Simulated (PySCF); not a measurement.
C₆H₈Cl₂: NMR shielding calculation

C₆H₈Cl₂, SMILES ClC1=CCC[C@@H](Cl)C1, computed with GIAO PBE0/pcSseg-1 NMR shielding, non-relativistic, gas phase (PySCF 2.14.0).

The geometry comes from this level: GFN2-xTB. Figures and captions count atoms from 1; the log counts them from 0 in places.

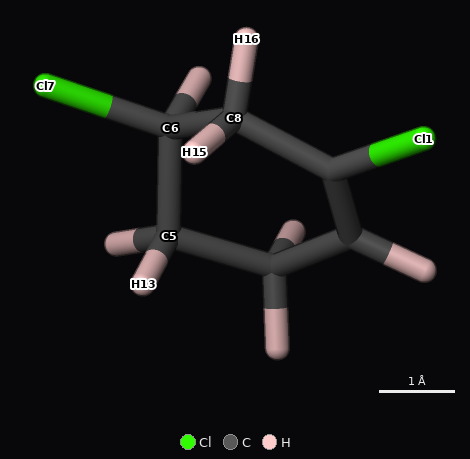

*The input geometry (stick view, seen at a tilt; atoms are numbered from 1 in the order of the input).*

Bond lengths as drawn: C–C 1.32 to 1.53 Å, C–Cl 1.74 to 1.79 Å and C–H 1.08 to 1.09 Å.

Input file
```
{"job": {"xc": "PBE0", "basis": "pcSseg-1", "kind": "nmr", "pop": true}, "charge": 0, "multiplicity": 1}
Cl     2.653583     1.735405    -0.666835
C      1.176944     0.899277    -0.302025
C      0.037751     1.560751    -0.176831
C     -1.260983     0.876804     0.123087
C     -1.176066    -0.631049    -0.111375
C      0.095724    -1.164378     0.527691
Cl     0.139945    -2.951709     0.414057
C      1.322663    -0.585869    -0.165584
H      0.010021     2.634996    -0.277797
H     -2.046745     1.305085    -0.502307
H     -1.531559     1.079165     1.164245
H     -2.049876    -1.128106     0.311476
H     -1.150646    -0.838592    -1.182295
H      0.112133    -0.929576     1.594920
H      1.431363    -1.031951    -1.159014
H      2.228150    -0.821307     0.397177
```

The first line tells a small driver script what to run in PySCF; the rest is the geometry in Å.

Run on 1 CPU thread, shared host.

Command:
```bash
OMP_NUM_THREADS=1 python <driver script> task.json out
```

What the program printed
```
coarse grid: 14728 points
cycle   1  E = -1153.1154630367  dE =  1.103e+00  |g| = 3.741e-01  |ddm| = 3.797e+00
cycle   2  E = -1153.1056144640  dE =  9.849e-03  |g| = 4.470e-01  |ddm| = 7.794e-01
cycle   3  E = -1153.1506293223  dE = -4.501e-02  |g| = 9.736e-02  |ddm| = 4.517e-01
cycle   4  E = -1153.1528336814  dE = -2.204e-03  |g| = 3.665e-02  |ddm| = 1.325e-01
cycle   5  E = -1153.1531381142  dE = -3.044e-04  |g| = 8.140e-03  |ddm| = 3.841e-02
cycle   6  E = -1153.1531527790  dE = -1.466e-05  |g| = 2.141e-03  |ddm| = 9.307e-03
cycle   7  E = -1153.1531536303  dE = -8.513e-07  |g| = 7.130e-04  |ddm| = 2.472e-03
final grid: 133720 points
cycle   8  E = -1153.2002815937  dE = -4.435e-05  |g| = 8.668e-03  |ddm| = 3.116e-02
cycle   9  E = -1153.2002679281  dE =  1.367e-05  |g| = 1.110e-02  |ddm| = 2.022e-02
cycle  10  E = -1153.2002991370  dE = -3.121e-05  |g| = 1.450e-03  |ddm| = 1.326e-02
cycle  11  E = -1153.2002995351  dE = -3.981e-07  |g| = 3.018e-04  |ddm| = 1.978e-03
cycle  12  E = -1153.2002995542  dE = -1.909e-08  |g| = 1.028e-04  |ddm| = 3.186e-04
cycle  13  E = -1153.2002995566  dE = -2.349e-09  |g| = 3.787e-05  |ddm| = 1.335e-04
cycle  14  E = -1153.2002995569  dE = -3.402e-10  |g| = 8.783e-06  |ddm| = 3.923e-05
```

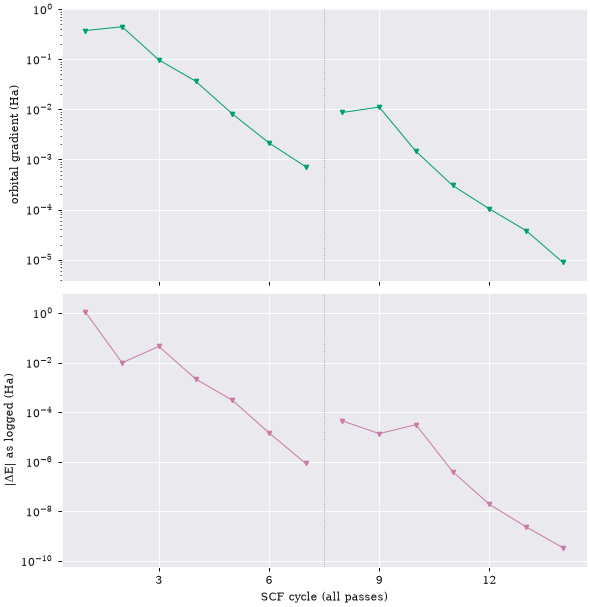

*Convergence of the self-consistent field: orbital gradient and size of the energy change against the SCF cycle. The dotted line marks the change from a coarse to the final integration grid.*

The first 7 cycles use a coarse grid, the final grid takes over at cycle 8, and the field converges after 14 cycles in all.

```
converged SCF energy = -1153.2002995569

GIAO shielding tensors (ppm)
atom      isotropic    diamagn.    paramagn.     s11        s22        s33       span
  0 Cl     689.570    1145.183    -455.613    502.739    564.410   1001.562    498.823
  1 C       44.605     254.480    -209.876    -54.832     81.178    107.467    162.299
  2 C       55.382     251.795    -196.413    -47.334     65.415    148.066    195.400
  3 C      156.543     247.066     -90.523    150.378    154.028    165.225     14.847
  4 C      150.700     247.254     -96.554    139.464    146.300    166.336     26.872
  5 C      125.902     244.210    -118.308     97.360    121.809    158.536     61.175
  6 Cl     764.973    1145.793    -380.821    567.811    664.416   1062.692    494.881
  7 C      139.849     245.657    -105.808    121.472    128.114    169.961     48.489
  8 H       25.717      30.153      -4.436     22.463     25.554     29.134      6.671
  9 H       29.410      28.812       0.598     24.441     27.362     36.426     11.985
 10 H       29.360      29.304       0.056     25.234     27.225     35.621     10.387
 11 H       29.655      29.689      -0.034     24.439     29.429     35.096     10.657
 12 H       30.105      30.176      -0.071     26.534     29.292     34.488      7.954
 13 H       27.878      29.808      -1.930     23.427     28.602     31.604      8.177
 14 H       29.157      28.705       0.452     25.093     30.197     32.182      7.089
 15 H       29.110      28.786       0.324     23.750     30.386     33.194      9.444
```

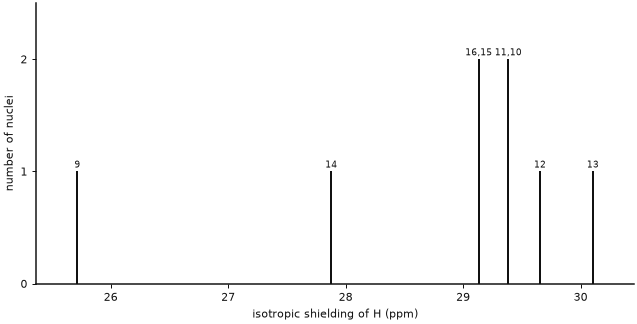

*Isotropic shieldings of the hydrogen nuclei in this fixed geometry, labelled by atom number; shielding grows to the right, so chemical shift grows to the left.*

The least shielded is H9 (25.7 ppm), the most shielded H13 (30.1 ppm).

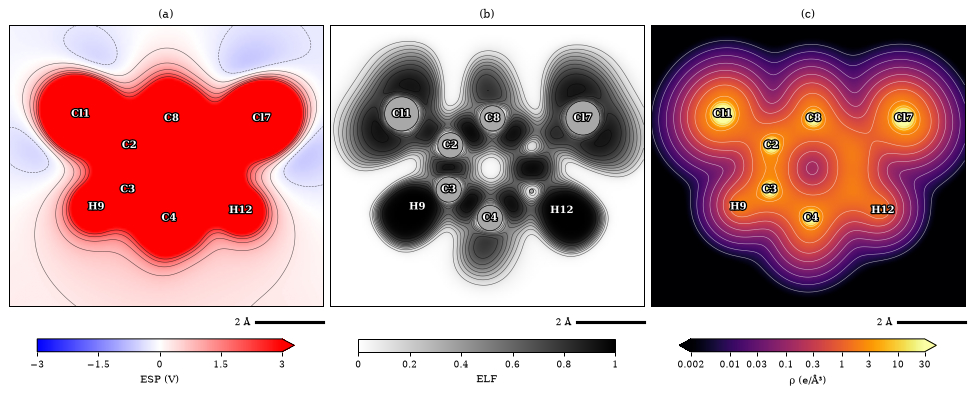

*(a) electrostatic potential; (b) electron localisation function; (c) electron density on the plane of atoms C3, C2 and C8. Grey discs, where drawn, cover atomic cores.*

The plane passes through Cl, C and H nuclei. C–C (1.32 Å): ρ is about 2.3 e/Å³ halfway; the ELF peaks at about 0.90 between the atoms (a multiple bond by its length, whose ELF region spreads away from the axis).

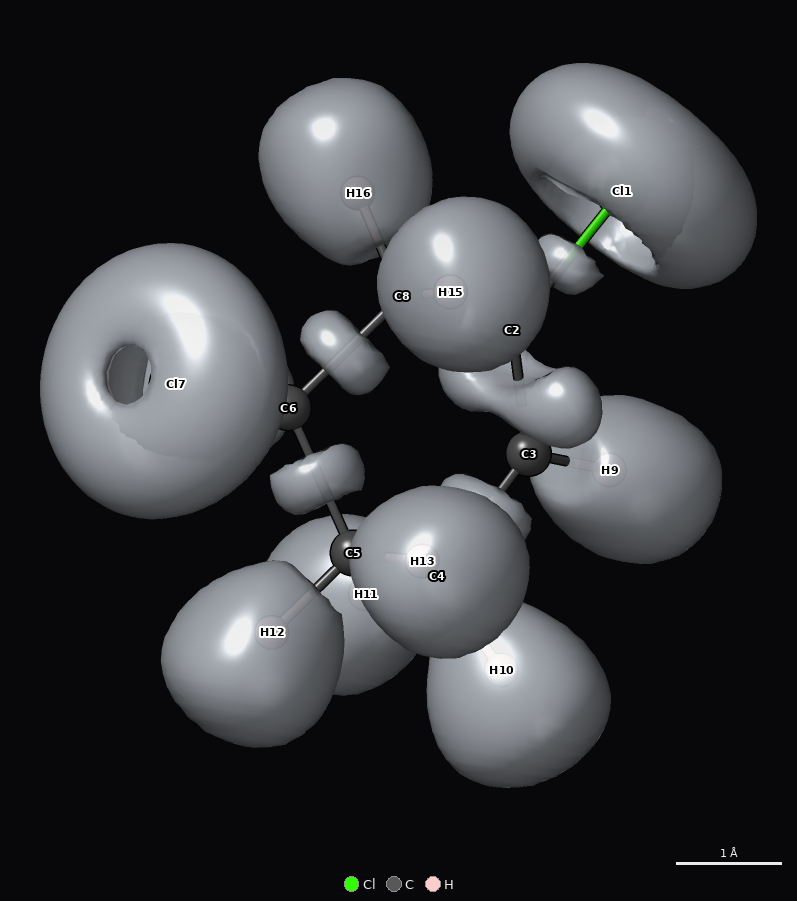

*Isosurface of the electron localisation function at 0.8 (grey), seen at an oblique angle. Core shells and regions of very low density are left out.*

Profiles from the grid: C–C (1.32 Å): the ELF peaks at about 0.90 between the atoms (a multiple bond by its length, whose ELF region spreads away from the axis).

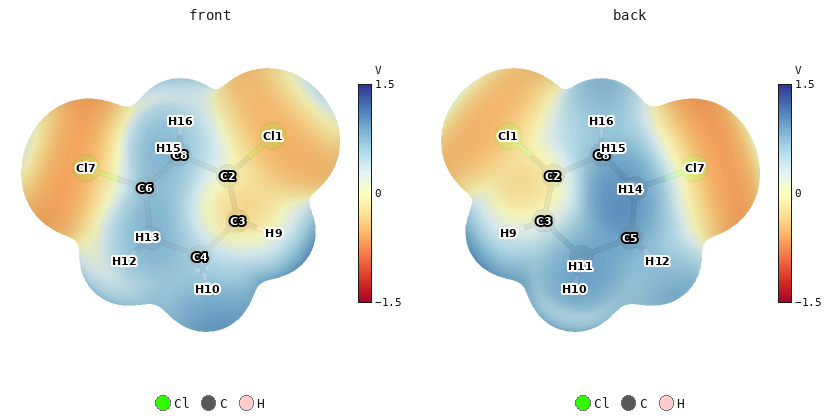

*The molecular electrostatic potential painted on the density surface at 0.002 e/bohr³, seen face on and from behind; red is negative and blue positive.*

A positive charge is drawn to the negative regions and a negative charge to the positive ones.

Key numbers

| quantity | value |
| --- | --- |
| outcome | converged |
| total energy | −1153.200300 hartree |
| HOMO | −7.25 eV |
| LUMO | −0.07 eV |
| dipole moment | 2.17 D |
| isotropic shielding, Cl | 689.6 to 765.0 ppm |
| isotropic shielding, C | 44.6 to 156.5 ppm |
| isotropic shielding, H | 25.7 to 30.1 ppm |
| wall time | 41 s |
| peak memory | 0.85 GiB |

Hardware used: one thread of Arm Neoverse V1. The machine was shared with other jobs.
